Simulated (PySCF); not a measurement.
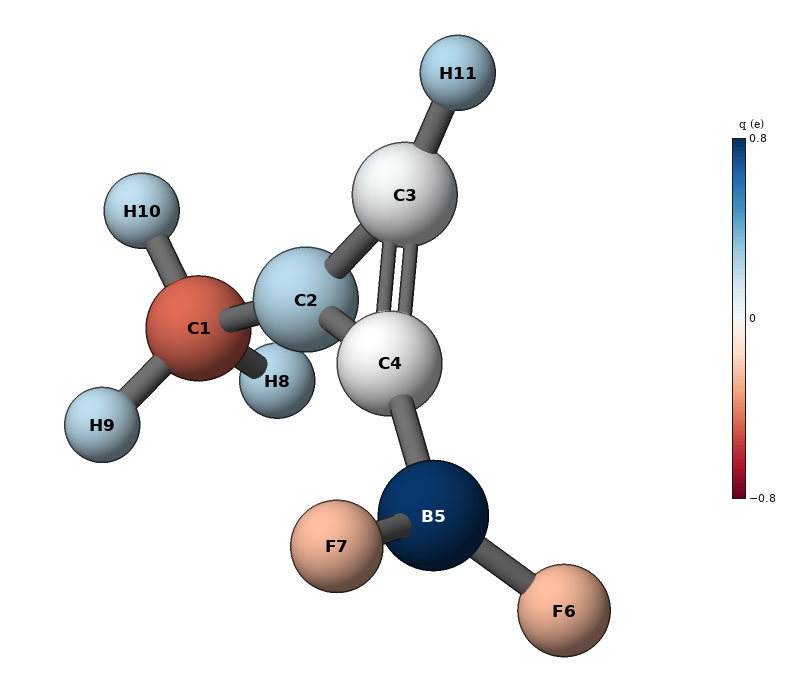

Atoms are coloured by their IAO charges. State: charge +1, singlet. The geometry was computed by an optimisation with GFN2-xTB. No frequency run is at hand to confirm it as a minimum. Level of theory: PBE0/pcSseg-1, gas phase (PySCF 2.14.0).

List the IAO charges.

| atom | value (e) |
| --- | --- |
| C1 | −0.46 |
| C2 | 0.23 |
| C3 | 0.04 |
| C4 | 0.00 |
| B5 | 0.78 |
| F6 | −0.26 |
| F7 | −0.26 |
| H8 | 0.24 |
| H9 | 0.22 |
| H10 | 0.22 |
| H11 | 0.25 |

The geometry is semi-empirical. Around B such bond lengths and angles can be off by a tenth of an ångström or more and by several degrees, and values that hang on the shape move with them.

Timing: the PBE0/pcSseg-1 NMR shielding run behind this (11 atoms in its input) took 28 s on one thread of Arm Neoverse N1, with a peak memory of 0.65 GiB. The host was shared with other jobs, which can slow a run.
